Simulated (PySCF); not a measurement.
**GaMe2F (C2H6FGa): what the electrons do**

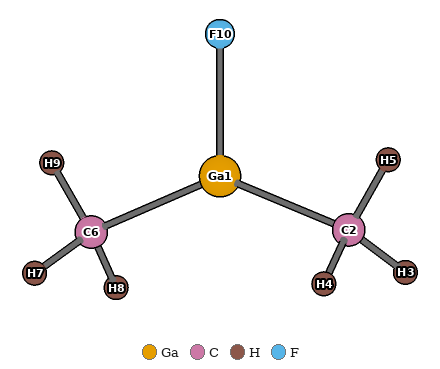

The molecule, with its atoms numbered as below. No frequency check shows the geometry to be a minimum.

Cartesian coordinates (Å):

```
Ga1     -0.0002    0.0519   -0.0003
C2      -1.9265    0.7335    0.0009
H3      -2.1568    1.2553   -0.9287
H4      -2.1066    1.4159    0.8319
H5      -2.5807   -0.1348    0.0959
C6       1.9258    0.7349   -0.0001
H7       2.1557    1.2564    0.9297
H8       2.1055    1.4178   -0.8308
H9       2.5806   -0.1329   -0.0956
F10      0.0014   -1.7219    0.0003
```

## 1. Bonding charge

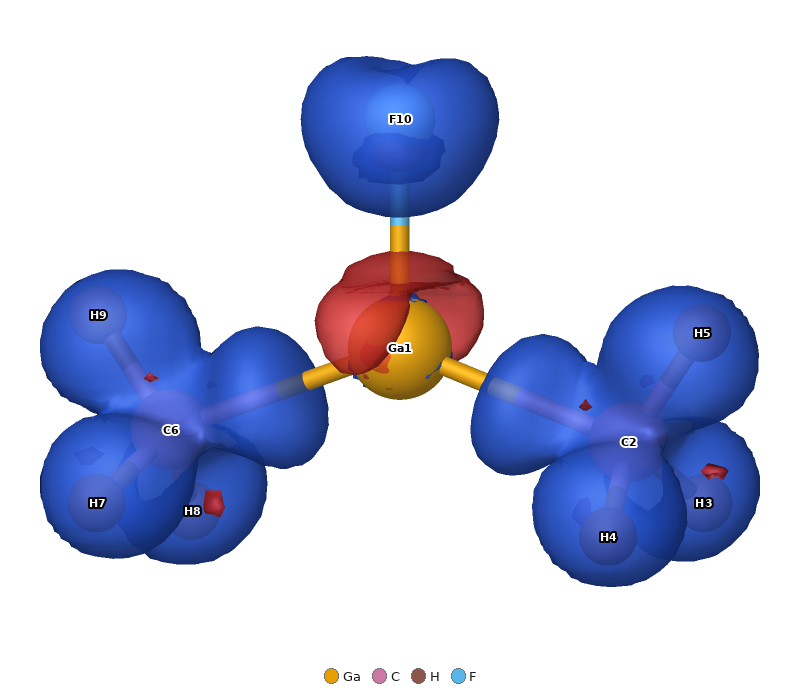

Deformation density (molecule less spherical, spin-averaged free atoms at the same positions), surfaces at ±0.08 e/Å³; blue: gain, red: loss.

Method: CAM-B3LYP/def2-SVP; geometry: GFN2-xTB; program: PySCF.

**How much density has each bond gained at its critical point, relative to the free atoms?**

C2–H5 and C6–H9: +0.67 e/Å³ at the bond critical point (bond length 1.09 Å, Mayer order 1.0). C6–H8 and C2–H4: +0.65 e/Å³ at the bond critical point (bond length 1.09 Å, Mayer order 1.0). C2–H3 and C6–H7: +0.65 e/Å³ at the bond critical point (bond length 1.09 Å, Mayer order 1.0). Ga1–C2 and Ga1–C6: +0.16 e/Å³ at the bond critical point (bond length 2.04 Å, Mayer order 0.9). Ga1–F10: −0.01 e/Å³ at the bond critical point (bond length 1.77 Å, Mayer order 1.0); up to 0.6 Å beside the axis the gain reaches +0.13 e/Å³. In all, 2.2 electrons gather in the regions of gain relative to the promolecule. A small or negative value marks a very polar bond, one between electron-rich atoms, whose free-atom densities already overlap strongly, a long bond to a heavier atom, or a closed-shell contact such as a hydrogen bond.

**Where do the Hirshfeld charges lie?**

The highest Hirshfeld charge is on Ga1 (+0.55 e), the lowest on F10 (−0.32 e).

## 2. Bond critical points

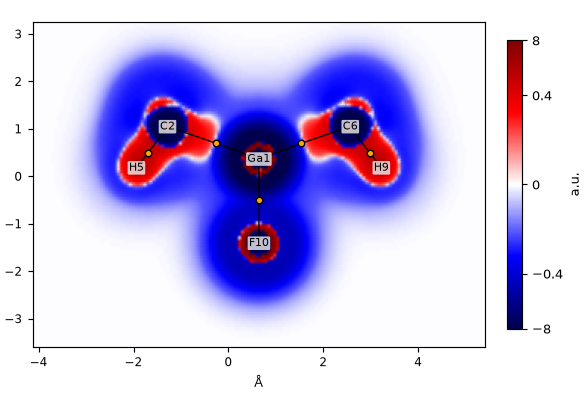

Negative Laplacian of the density (−∇²ρ) in the plane of Ga1, C2, H5, C6, H9 and F10 (red positive, blue negative, colour scale in a.u., logarithmic beyond ±0.04), with bond paths and bond critical points (dots).

**At which bond critical points in this plane is charge locally concentrated, and at which depleted?**

Concentrated (∇²ρ < 0): C2–H5 and C6–H9 (−0.99 a.u.). Depleted (∇²ρ > 0): Ga1–F10 (+0.86 a.u., H = −0.001); Ga1–C2 and Ga1–C6 (+0.10 a.u., H = −0.047).

**Where along C2–H5 does the critical point lie?**

0.69 Å from C2 and 0.40 Å from H5.

## 3. Local ionisation energy

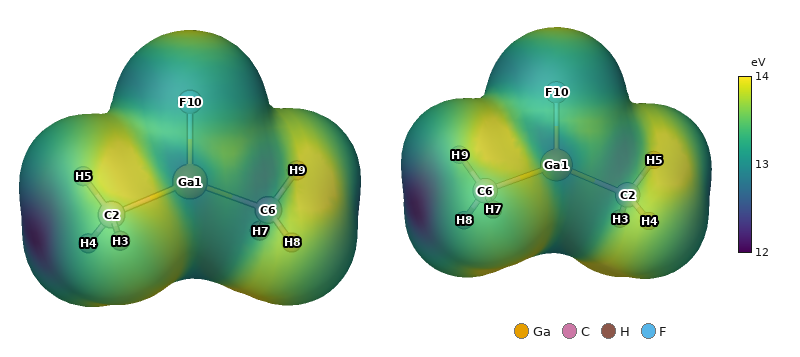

Average local ionisation energy on the surface of electron density 0.001 a.u. (back view left, front view right).

**Locate the minima of the map.**

The lowest value is 12.1 eV, near H9 (1.78 Å), H8 (1.87 Å), C6 (1.94 Å) and H7 (1.98 Å), and at like points elsewhere. Further minima include 12.9 eV, off the Ga1–C2 bond (2.1 to 2.3 Å from its atoms), and at like points elsewhere. For comparison, the highest occupied orbital lies at −9.1 eV.

## 4. Removing or adding an electron

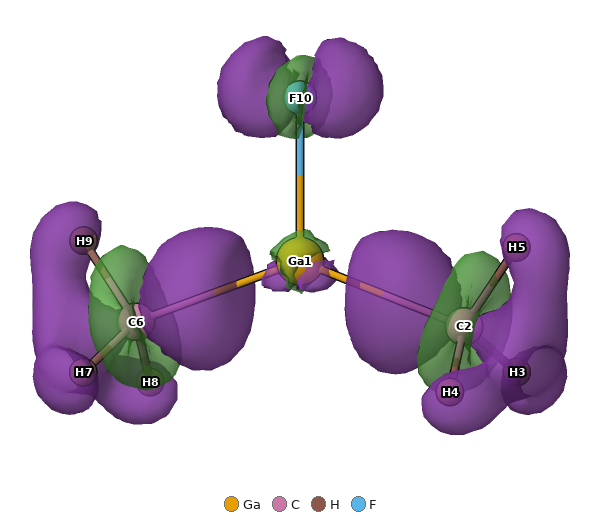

Fukui function f⁻ = ρ(N) − ρ(N−1) at fixed geometry, surfaces at ±0.03 e/Å³ (purple positive, green negative).

Computed with PySCF, PBE/aug-cc-pVDZ, geometry: GFN2-xTB.

**On which atoms does the density change most on removal of an electron?**

f⁻ (Hirshfeld-condensed) is largest on Ga1 (0.19), C2 and C6 (0.14 each) and F10 (0.14); the vertical ionisation energy is 9.72 eV (the stability of the cation's solution wasn't checked). Condensed values hint at sites of electrophilic attack but needn't mark the atom that reacts. Shares this close don't rank the sites. Orbital relaxation makes it negative in places (0.17 e in all).

Time and hardware: of two timed runs behind this (inputs of 10 atoms), the shorter took 15 s of wall time and the longer 2.3 min, on one thread of Arm Neoverse V1. The hosts were shared with other jobs, which can slow a run.
